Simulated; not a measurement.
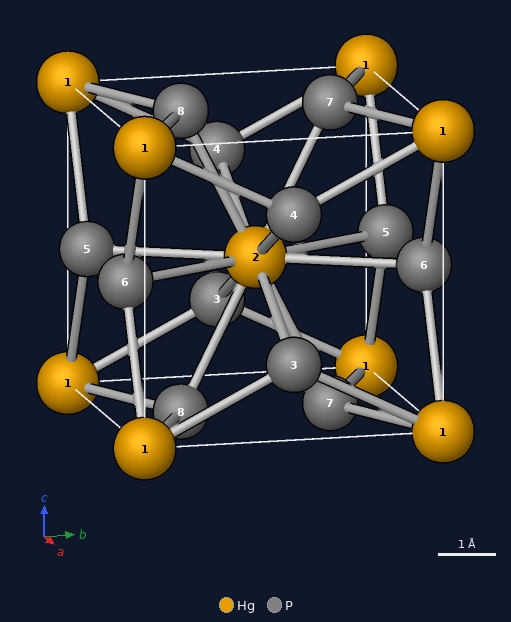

Fig. 1: The structure (ball-and-stick view of the cell of the calculation, seen slightly off an axis; atoms are numbered from 1 in the order of the input).

HgP3: single-point calculation

- system: HgP3 (Pm-3n, 8 atoms in the cell)
- method: DFT PBE, scalar-relativistic, plane waves, PAW, no spin polarisation

The structure was made by swapping elements on the sites of another compound; it need not be a known phase. It belongs to a series of runs on one base structure; here: A15 type (Pm-3n, No. 223). Figures and captions count atoms from 1; the log counts them from 0 in places.

### Input
```yaml
crystal:
  lattice:
    - [5.4188346108, 0.0, 0.0]
    - [0.0, 5.4188346108, 0.0]
    - [0.0, 0.0, 5.4188346108]
  atoms:
    - { symbol: Hg, position: [0.0, 0.0, 0.0] }
    - { symbol: Hg, position: [0.5, 0.5, 0.5] }
    - { symbol: P, position: [0.0, 0.5, 0.25] }
    - { symbol: P, position: [0.0, 0.5, 0.75] }
    - { symbol: P, position: [0.25, 0.0, 0.5] }
    - { symbol: P, position: [0.75, 0.0, 0.5] }
    - { symbol: P, position: [0.5, 0.75, 0.0] }
    - { symbol: P, position: [0.5, 0.25, 0.0] }
basis:
  ecutwfc: 420
kpoints:
  mp_grid: { grid: [4, 4, 4] }
hamiltonian:
  xc: pbe
scf:
  occupations: { method: gaussian, width: 0.1 }
  lower_state_search: "off"
output:
  forces: true
  stress: true
  eigenvalues: true
```

Hardware: 1 thread of Arm Neoverse V2, 24 GiB of memory available, shared host.

Run as:
```bash
dft run input.yaml --threads 1 --pin off --max-ram 2560MiB --backend cpu --events-out ev --progress --plain --runs-dir out
```

### Output
```
Engine: dft, aarch64-unknown-linux-gnu
Pseudopotentials: kind: paw
Pseudopotential: Hg, paw, valence charge 20, recommended cutoff 420 eV (normal), Hg.paw
Pseudopotential: P, paw, valence charge 5, recommended cutoff 420 eV (normal), P.paw
Functional definition: PBE
  parameter kappa = 0.804
  parameter beta = 0.06672455060314922
  exchange = pbe_x(kappa = kappa, mu = beta*pi^2/3)
  correlation = pbe_c(beta = beta)
Crystal: 8 atoms, lattice volume = 159.117 Å³
Basis set: ecut = 420 eV, 3071 PW (Γ), exchange–correlation on 80×80×80 points (8 copies of the dense FFT grid, shifted against one another)
Bands: 43, of which v1, the nominal top of the filled ones, is band 35 counted from 1 (34 counted from 0)
Symmetry: 48 space group operations
Space group: Pm-3n (ITA 223), of the structure as read, at distance tolerance 5.4e-5 Å
k-points: 10 of 64
Non-local potential: Hg, projectors of the file, l = 0: 3, l = 1: 2, l = 2: 2, l = 3: 1
Non-local potential: P, projectors of the file, l = 0: 2, l = 1: 2, l = 2: 2
PAW form: soft (Blöchl's): semilocal exchange-correlation on the pseudo side does not see the compensation charge
PAW one-centre angular grid: Hg, 590 points (default); XC on 64 Gauss nodes
PAW one-centre angular grid: P, 110 points (default); XC on 64 Gauss nodes
Initial density: superposition of atomic densities (neutral atoms: chi_scale 0, normalization atom), corrected by the library's trained network
Initial wavefunctions: pseudopotential atomic-orbital guess
Functional: x = pbe(κ = 0.804, μ = 0.2195149727645171), c = pbe(β = 0.06672455060314922)
SCF iter   1: F=—  HF=-32152.826504 eV  |F-HF|=—  |Δ(HF+E_count)|=         —  Δρ=3.24e-3  dr2=1.76e-2  ethr=1.77e-3  ⟨swp⟩=8.6  Hψ=1989  notcnv=0
preconditioner: auto → Kerker (q_TF=auto, 2.379 Å⁻¹)  [metal: Δε(μ)=0.059 eV  Ē_g=7.205 eV  σ=0.100 eV  W_gap=0.32  n_scr=32 (ndim 8)  ℏωp=21.6 eV  f_vac=0.000  D(μ)=6.04/eV (n_scr^D=56)]
SCF iter   2: F=—  HF=-32152.822976 eV  |F-HF|=—  |Δ(HF+E_count)|=   3.53e-3  Δρ=1.84e-3  dr2=6.35e-3  ethr=2.52e-5  ⟨swp⟩=2.6  Hψ=672  notcnv=0
SCF iter   3: F=—  HF=-32152.821186 eV  |F-HF|=—  |Δ(HF+E_count)|=   1.79e-3  Δρ=2.64e-4  dr2=1.49e-4  ethr=9.07e-6  ⟨swp⟩=2.0  Hψ=680  notcnv=0
SCF iter   4: F=—  HF=-32152.821169 eV  |F-HF|=—  |Δ(HF+E_count)|=   1.72e-5  Δρ=1.29e-4  dr2=2.62e-5  ethr=2.13e-7  ⟨swp⟩=3.0  Hψ=793  notcnv=0
SCF iter   5: F=—  HF=-32152.821156 eV  |F-HF|=—  |Δ(HF+E_count)|=   1.30e-5  Δρ=1.48e-5  dr2=2.66e-7  ethr=3.74e-8  ⟨swp⟩=2.4  Hψ=605  notcnv=0
SCF iter   6: F=-32152.821156 eV  HF=-32152.821156 eV  |F-HF|=4.77e-9  |Δ(HF+E_count)|=   1.52e-7  Δρ=4.23e-6  dr2=2.80e-8  ethr=1.43e-10  ⟨swp⟩=10.4  Hψ=1950  notcnv=0
SCF 1 converged in 6 iterations: F = -32152.821156 eV  dr2 = 2.80e-8
  greatest PAW one-centre occupation: 1.000 electrons in one spin orbital (limit 2), on the Hg atom at site 1 (counted from 0), in its partial waves of l = 0
```

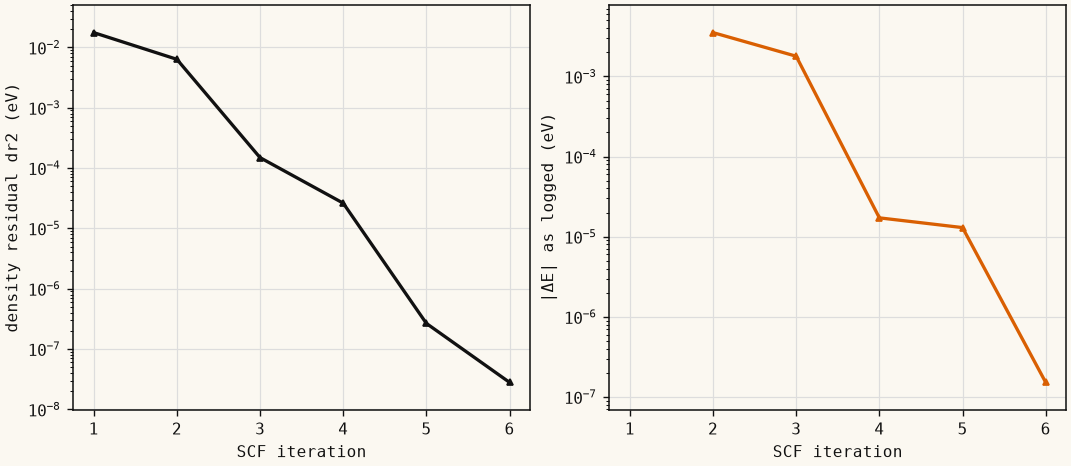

Fig. 2: Convergence of the self-consistent field: density residual dr2 and size of the energy change against the SCF iteration. The residual falls at every step.

```
SCF converged after 6 iterations
Free energy (F): -32152.821156 eV
Harris-Foulkes:  -32152.821156 eV  (|F-HF|=4.77e-9)
Internal energy: -32152.789771 eV  (E = F + TS)
E sigma→0 (E₀):  -32152.805463 eV
Entropy (-TS):   -0.031385 eV (-3.923 meV/atom)
Fermi energy:    9.587267 eV
--- Per-component energies (eV) ---
  E_band       = -855.107487
  E_kinetic    = 1597.410154
  E_local      = -6986.146564  (includes V_loc(G=0)·N_el)
  E_nonlocal   = 347.668128
  E_hartree    = 2991.118813
  E_xc         = -795.092225
  E_vxc        = -870.545137  (∫ρ·V_xc dr)
  E_paw        = -23303.325348  (= ΣΔE_a)
  E_vpaw       = -925.741761  (= ΣTr[D̂ρ^β])
  E_aug_tail   = 0.001916  (compensation charges beyond the density's cutoff)
  E_ewald      = -6004.424646
  E_smearing   = -0.031385  (= −TS)
  E_closure    = -0.000000  (closes the sum)
  Σ components = -32152.821156   (vs F -32152.821156, Δ=0.00e0)
--- Forces (eV/Å), atoms counted from 1 ---
  atom   1  Hg     0.00000000     0.00000000     0.00000000
  atom   2  Hg     0.00000000    -0.00000000     0.00000000
  atom   3  P      0.00000000     0.00000000    -0.00000000
  atom   4  P      0.00000000     0.00000000     0.00000000
  atom   5  P      0.00000000     0.00000000     0.00000000
  atom   6  P     -0.00000000    -0.00000000     0.00000000
  atom   7  P      0.00000000    -0.00000000     0.00000000
  atom   8  P      0.00000000    -0.00000000     0.00000000
  max |Σ_I F_I| component: 7.52e-17 eV/Å
--- Stress (GPa, compression-positive) ---
       -6.142464       0.000000       0.000000
        0.000000      -6.142464       0.000000
        0.000000       0.000000      -6.142464
  P = ⅓ Tr σ = -6.1425 GPa (-61.425 kbar)
--- Band table (eV; the first three rows and the last of 10) ---
  k-point 0: bands = ["-105.0972", "-105.0972", "-53.5523", "-53.5523", "-53.5523", "-53.5523", "-53.5523", "-53.5523", "-3.4376", "-1.0277", "-1.0277", "1.2821", "1.2821", "1.2821", "2.5134", "2.5134", "2.6481", "2.6481", "2.6481", "2.9301", "2.9301", "2.9301", "3.5776", "3.5776", "3.8632", "5.5484", "5.5484", "5.5484", "5.9110", "5.9110", "8.6312", "8.6312", "8.6312", "8.6525", "9.1538", "9.1538", "9.1538", "10.0083", "10.9552", "10.9552", "10.9552", "14.2196", "14.2196"]
  k-point 1: bands = ["-105.0972", "-105.0972", "-53.5523", "-53.5523", "-53.5523", "-53.5523", "-53.5523", "-53.5523", "-3.1657", "-1.4628", "-0.7916", "0.6670", "1.1836", "1.1836", "2.5437", "2.6293", "2.6600", "2.6600", "2.6917", "2.8913", "3.1432", "3.1432", "3.3421", "3.4707", "4.2003", "5.2569", "5.5898", "5.5898", "6.2338", "7.0580", "7.4364", "7.7461", "7.7461", "9.3122", "9.6446", "10.0931", "10.0931", "10.4111", "10.4111", "10.5083", "10.9378", "12.3211", "14.5320"]
  k-point 2: bands = ["-105.0972", "-105.0972", "-53.5523", "-53.5523", "-53.5523", "-53.5523", "-53.5523", "-53.5523", "-2.4100", "-2.4100", "-0.1491", "-0.1491", "1.1026", "1.1026", "2.6250", "2.6250", "2.7340", "2.7340", "2.7939", "2.7939", "3.1810", "3.1810", "3.4437", "3.4437", "4.4636", "4.4636", "5.4772", "5.4772", "7.4885", "7.4885", "7.5626", "7.5626", "8.7850", "8.7850", "9.4166", "9.4166", "9.7912", "9.7912", "10.8744", "10.8744", "11.1079", "11.1079", "14.5753"]
  k-point 9: bands = ["-105.0972", "-105.0972", "-53.5523", "-53.5523", "-53.5523", "-53.5523", "-53.5523", "-53.5523", "-0.7714", "-0.7714", "-0.7714", "-0.7714", "-0.7714", "-0.7714", "2.7675", "2.7675", "2.7675", "2.7675", "2.9812", "2.9812", "3.1019", "3.1019", "3.1019", "3.1019", "3.1019", "3.1019", "8.2947", "8.2947", "8.2947", "8.2947", "8.2947", "8.2947", "9.9013", "9.9013", "9.9013", "9.9013", "9.9013", "9.9013", "10.6277", "10.6277", "10.6277", "10.6277", "12.3864"]
```

### Summary

```json
{"quantity": "outcome", "value": "converged"}
{"quantity": "space group (tolerance 0.01 Å)", "value": "Pm-3n (223)"}
{"quantity": "electrons treated", "value": "70"}
{"quantity": "free energy", "value": "−32152.8212 eV"}
{"quantity": "Fermi energy", "value": "9.587 eV"}
{"quantity": "gap on the k-point mesh", "value": "none (metallic)"}
{"quantity": "pressure", "value": "−6.14 GPa"}
{"quantity": "largest force (length of the vector)", "value": "under 0.001 eV/Å"}
{"quantity": "wall time", "value": "3.5 s"}
{"quantity": "peak memory", "value": "0.38 GiB"}
```

### Notes

Spin–orbit coupling is left out, which matters for Hg. The cell is under a tension of 6.1 GPa at this level, so it is not at its equilibrium volume.
